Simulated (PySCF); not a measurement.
**C₅H₅Al: a changed input and its effect**

System: C₅H₅Al.
Method of the first run: TDDFT wB97X/def2-SVPD, vertical, gas phase, core orbitals frozen in the response (PySCF 2.14.0).

The geometry comes from this level: GFN2-xTB. Text and figures count atoms from 1; the logs count them from 0 in places.

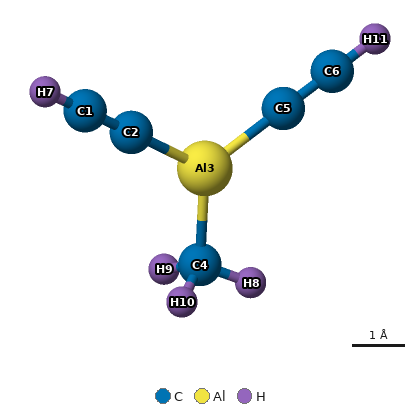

Fig. 1: The structure as given in the input (ball-and-stick view, seen at a tilt; atoms are numbered from 1 in the order of the input). Sticks mark near contacts. Bond lengths as drawn: Al–C 1.95 to 1.99 Å, C–C 1.21 Å and C–H 1.06 to 1.10 Å.

### Input file, the first run
```
{"job": {"kind": "uv", "xc": "wB97X", "basis": "def2-SVPD", "nstates": 25, "ntriplets": 0, "tda": false}, "charge": 0, "multiplicity": 1}
C      1.686046     2.608362     0.405487
C      1.038901     1.602158     0.214539
Al    -0.023242    -0.000046    -0.094449
C     -1.997139     0.116526    -0.292166
C      0.885234    -1.718896    -0.203395
C      1.449524    -2.788911    -0.266627
H      2.252178     3.483480     0.572872
H     -2.478014    -0.858646    -0.152599
H     -2.302894     0.475012    -1.281230
H     -2.446663     0.804789     0.432709
H      1.941492    -3.721157    -0.321185
```

The first line tells a small driver script what to run in PySCF; the rest is the geometry in Å.

Command:
```bash
OMP_NUM_THREADS=1 python <driver script> task.json out
```

Hardware: 1 CPU thread, shared host.

### Output (the first run)
```
coarse grid: 10160 points
cycle   1  E = -435.4634576864  dE =  4.040e-01  |g| = 4.045e-01  |ddm| = 7.152e+00
cycle   2  E = -435.4993447706  dE = -3.589e-02  |g| = 2.483e-01  |ddm| = 1.731e+00
cycle   3  E = -435.5140418802  dE = -1.470e-02  |g| = 8.332e-02  |ddm| = 5.247e-01
cycle   4  E = -435.5156829211  dE = -1.641e-03  |g| = 3.427e-02  |ddm| = 2.668e-01
cycle   5  E = -435.5160135779  dE = -3.307e-04  |g| = 3.218e-03  |ddm| = 1.148e-01
cycle   6  E = -435.5160182333  dE = -4.655e-06  |g| = 1.372e-03  |ddm| = 1.891e-02
final grid: 94792 points
cycle   7  E = -435.5885348371  dE = -5.181e-05  |g| = 3.251e-03  |ddm| = 1.070e-01
cycle   8  E = -435.5885370692  dE = -2.232e-06  |g| = 1.734e-03  |ddm| = 1.341e-02
cycle   9  E = -435.5885379061  dE = -8.369e-07  |g| = 2.891e-04  |ddm| = 3.373e-03
cycle  10  E = -435.5885379366  dE = -3.048e-08  |g| = 1.123e-04  |ddm| = 1.022e-03
cycle  11  E = -435.5885379408  dE = -4.195e-09  |g| = 3.910e-05  |ddm| = 3.141e-04
cycle  12  E = -435.5885379416  dE = -8.035e-10  |g| = 2.434e-05  |ddm| = 9.967e-05
converged SCF energy = -435.5885379416

Static polarisability (au): isotropic 79.868, principal 57.500 81.755 100.350

Singlet excitations
state   eV       nm        f      main configurations
  1   5.2801    234.8   0.00001   H-1->L 0.78
  2   5.3083    233.6   0.00068   H->L 0.77
  3   5.8108    213.4   0.04594   H-2->L 0.65, H-1->L+2 0.14
  4   5.9913    206.9   0.01022   H-3->L 0.59, H->L+2 0.11
  5   6.2346    198.9   0.00390   H-4->L 0.70
  6   6.4018    193.7   0.00000   H-2->L+2 0.59, H-3->L+3 0.12
  7   6.5179    190.2   0.00050   H-3->L+2 0.47, H-2->L+3 0.13, H-4->L 0.11
  8   7.6561    161.9   0.00066   H-5->L 0.76, H-7->L 0.09
  9   7.7384    160.2   0.55032   H-2->L 0.33, H-1->L+2 0.28
 10   7.7986    159.0   0.39791   H->L+1 0.33, H-3->L 0.24, H->L+2 0.10
 11   7.9090    156.8   0.03789   H->L+1 0.36, H->L+2 0.15, H-3->L 0.14
 12   7.9869    155.2   0.03329   H-1->L+1 0.58, H-1->L+2 0.11
 13   8.0894    153.3   0.00015   H-2->L+1 0.66, H-2->L+2 0.11
 14   8.2559    150.2   0.08196   H-3->L+1 0.27, H-1->L+4 0.14, H-1->L+3 0.10
 15   8.2731    149.9   0.12329   H-3->L+1 0.36, H-3->L+2 0.08
 16   8.3032    149.3   0.00153   H->L+4 0.17, H-1->L 0.15, H-1->L+10 0.11
 17   8.3242    148.9   0.00103   H-4->L+1 0.42, H->L+2 0.14
 18   8.7269    142.1   0.04783   H-4->L+2 0.32, H->L+2 0.15, H-1->L+6 0.09
 19   8.8087    140.8   0.01765   H->L+6 0.21, H-1->L+5 0.13, H-5->L+2 0.11
 20   8.9663    138.3   0.00016   H-1->L+5 0.42, H->L+3 0.17, H->L+4 0.10
 21   9.0402    137.1   0.00101   H-2->L+5 0.61, H-3->L+6 0.17
 22   9.0556    136.9   0.01127   H->L+5 0.27, H-4->L+1 0.15, H-1->L+6 0.14
 23   9.1197    136.0   0.02031   H-3->L+5 0.53, H-2->L+6 0.25
 24   9.2389    134.2   0.01020   H-7->L 0.79
 25   9.2892    133.5   0.02161   H-6->L 0.80
```

The input of the second run differs as follows (lines with − go, lines with + come):
```diff
-"xc": "wB97X"
-"basis": "def2-SVPD"
+"xc": "PBE"
+"basis": "def2-SVP"
```

How does the second run compare with the first run?

The total energies belong to different models, so their difference says nothing on which is more stable or more accurate. The HOMO goes from −10.51 to −6.71 eV. The LUMO goes from 0.25 to −2.37 eV. The dipole moment goes from 0.19 to 0.22 D. The lowest excitation goes from 5.28 to 4.38 eV. The strongest computed line goes from 7.74 to 7.61 eV (the strongest in each run, whichever transition that is). The functional changes from wB97X to PBE. The SCF takes 15 iterations against 12. The basis functions go from 164 to 113.

### Output (the second run)
```
coarse grid: 10160 points
cycle   1  E = -434.9922903825  dE =  3.503e-01  |g| = 7.338e-01  |ddm| = 3.887e+00
cycle   2  E = -434.7955269308  dE =  1.968e-01  |g| = 1.079e+00  |ddm| = 2.009e+00
cycle   3  E = -435.1228437933  dE = -3.273e-01  |g| = 3.088e-01  |ddm| = 1.313e+00
cycle   4  E = -435.1481237656  dE = -2.528e-02  |g| = 6.694e-02  |ddm| = 2.763e-01
cycle   5  E = -435.1491675920  dE = -1.044e-03  |g| = 2.910e-02  |ddm| = 7.828e-02
cycle   6  E = -435.1494161506  dE = -2.486e-04  |g| = 2.626e-03  |ddm| = 3.303e-02
cycle   7  E = -435.1494184668  dE = -2.316e-06  |g| = 7.769e-04  |ddm| = 5.047e-03
final grid: 94792 points
cycle   8  E = -435.2386523951  dE = -1.743e-05  |g| = 1.019e-02  |ddm| = 3.062e-02
cycle   9  E = -435.2386044484  dE =  4.795e-05  |g| = 1.657e-02  |ddm| = 2.621e-02
cycle  10  E = -435.2386726887  dE = -6.824e-05  |g| = 5.993e-03  |ddm| = 1.736e-02
cycle  11  E = -435.2386825008  dE = -9.812e-06  |g| = 7.631e-04  |ddm| = 4.917e-03
cycle  12  E = -435.2386826306  dE = -1.297e-07  |g| = 3.682e-04  |ddm| = 9.864e-04
cycle  13  E = -435.2386826586  dE = -2.803e-08  |g| = 2.032e-04  |ddm| = 4.259e-04
cycle  14  E = -435.2386826699  dE = -1.132e-08  |g| = 1.939e-05  |ddm| = 1.685e-04
cycle  15  E = -435.2386826700  dE = -1.278e-10  |g| = 3.059e-06  |ddm| = 3.528e-05
converged SCF energy = -435.2386826700

Static polarisability (au): isotropic 70.819, principal 42.108 71.159 99.190

Singlet excitations
state   eV       nm        f      main configurations
  1   4.3787    283.2   0.00028   H->L 0.73, H-1->L 0.27
  2   4.3861    282.7   0.00064   H-1->L 0.73, H->L 0.27
  3   4.8712    254.5   0.09195   H-2->L 0.92
  4   5.0455    245.7   0.02105   H-3->L 0.92
  5   5.1783    239.4   0.00269   H-4->L 0.99
  6   6.1202    202.6   0.00000   H-2->L+1 0.99
  7   6.2385    198.7   0.04080   H->L+1 0.66, H-1->L+1 0.14
  8   6.3101    196.5   0.08177   H-1->L+1 0.59, H->L+1 0.12, H->L+3 0.10
  9   6.3240    196.1   0.00006   H-3->L+1 0.98
 10   6.5591    189.0   0.00005   H-5->L 0.93
 11   6.7775    182.9   0.00246   H-4->L+1 0.52, H-1->L+2 0.16, H->L+3 0.11
 12   6.7963    182.4   0.00014   H-1->L+2 0.37, H->L+2 0.24, H->L+3 0.09
 13   6.8096    182.1   0.00033   H->L+2 0.50, H-1->L+2 0.29
 14   6.8274    181.6   0.00229   H-1->L+3 0.40, H-1->L+4 0.38, H->L+4 0.20
 15   6.9620    178.1   0.00029   H-2->L+3 0.53, H-2->L+4 0.34
 16   6.9677    177.9   0.02849   H->L+4 0.31, H-2->L+2 0.28, H-1->L+3 0.27
 17   7.0011    177.1   0.04106   H-2->L+2 0.23, H-2->L+4 0.19, H->L+3 0.16
 18   7.0113    176.8   0.01884   H-2->L+4 0.38, H-2->L+3 0.25, H-4->L+1 0.11
 19   7.0673    175.4   0.07560   H-3->L+2 0.40, H->L+3 0.19, H-1->L+4 0.15
 20   7.1723    172.9   0.01482   H-3->L+3 0.89
 21   7.1991    172.2   0.03296   H-3->L+4 0.96
 22   7.2657    170.6   0.05928   H-6->L 0.88
 23   7.2723    170.5   0.00054   H-7->L 0.95
 24   7.5595    164.0   0.00679   H-4->L+2 0.93
 25   7.6093    162.9   0.17282   H-4->L+3 0.45, H-4->L+4 0.25, H-3->L+2 0.13
```

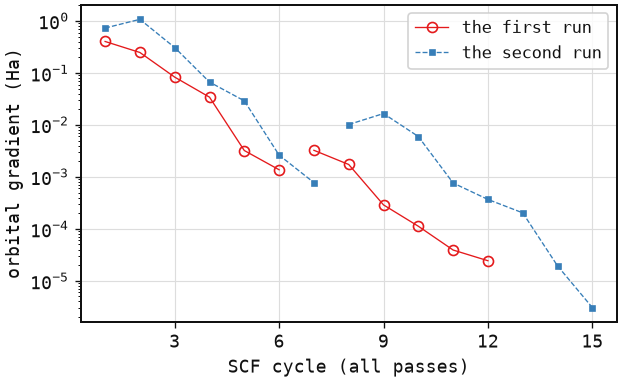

Fig. 2: Convergence of the two runs: orbital gradient against the SCF cycle. A break in a curve parts two SCF passes (coarse and final grid). The first run takes 12 cycles in all, and the second run takes 15.

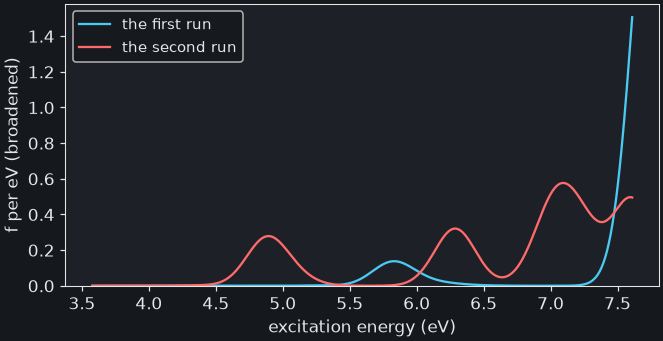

Fig. 3: Absorption of the two runs from their computed states, each broadened by a Gaussian of 0.35 eV full width; the range ends where the shorter list of states ends.

### The two runs side by side

```tsv
quantity	the first run	the second run
outcome	converged	converged
total energy (hartree)	−435.588538	−435.238683
HOMO (eV)	−10.51	−6.71
LUMO (eV)	0.25	−2.37
dipole moment (D)	0.19	0.22
lowest excitation (eV)	5.28	4.38
SCF iterations	12	15
strongest computed line (eV)	7.74	7.61
basis functions	164	113
wall time (shared host)	35 s	19 s
```

Hardware for the timed runs behind this: one thread of Intel Xeon at 2.7 GHz. The machines were shared with other jobs.
